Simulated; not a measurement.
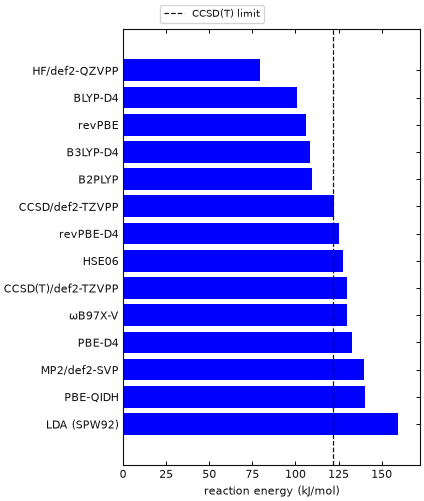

Electronic reaction energy of C₂H₁₀GeOSi (C[O][GeH]([CH3])[SiH3]) → CH₆OSi (CO[SiH3]) + CH₄Ge ([CH3][GeH]) [singlet] (SMILES in brackets) at several levels (functionals in def2-TZVPP unless a basis is named), isolated molecules at PBE0-D4 triple-zeta geometries, minima by their frequencies, no zero-point or thermal terms. The line is frozen-core CCSD(T) at the basis limit (MP2 extrapolated from triple and quadruple zeta, plus CCSD(T) less MP2 in a smaller set). B2PLYP and PBE-QIDH hold a correlation term that converges slowly with the basis, so part of the distance to the limit is basis error. No dispersion term is added to revPBE, B2PLYP, HSE06 and PBE-QIDH. The distance of CCSD/def2-TZVPP, CCSD(T)/def2-TZVPP and MP2/def2-SVP to the limit includes basis error. The limit lies 8.0 kJ/mol from CCSD(T)/def2-TZVPP, so the line itself is uncertain by a part of that.

What range do the values span, the line included?

Answer. From 79.3 kJ/mol (HF/def2-QZVPP) to 159.6 kJ/mol (LDA (SPW92)).

Give the values.

Answer.
| level | kJ/mol | less CCSD(T) limit |
| --- | --- | --- |
| HF/def2-QZVPP | 79.3 | −42.7 |
| BLYP-D4 | 101.2 | −20.8 |
| revPBE | 106.1 | −15.9 |
| B3LYP-D4 | 108.5 | −13.4 |
| B2PLYP | 109.9 | −12.1 |
| CCSD/def2-TZVPP | 122.6 | 0.6 |
| revPBE-D4 | 125.0 | 3.0 |
| HSE06 | 127.6 | 5.7 |
| CCSD(T)/def2-TZVPP | 129.9 | 8.0 |
| ωB97X-V | 130.1 | 8.1 |
| PBE-D4 | 132.9 | 10.9 |
| MP2/def2-SVP | 139.7 | 17.8 |
| PBE-QIDH | 140.4 | 18.5 |
| LDA (SPW92) | 159.6 | 37.7 |
| CCSD(T) limit | 122.0 | 0.0 |

Note: no scalar relativity up to krypton; outer-core shells are correlated without core-valence functions, which makes the correlated values less sure; one conformer of each flexible molecule.
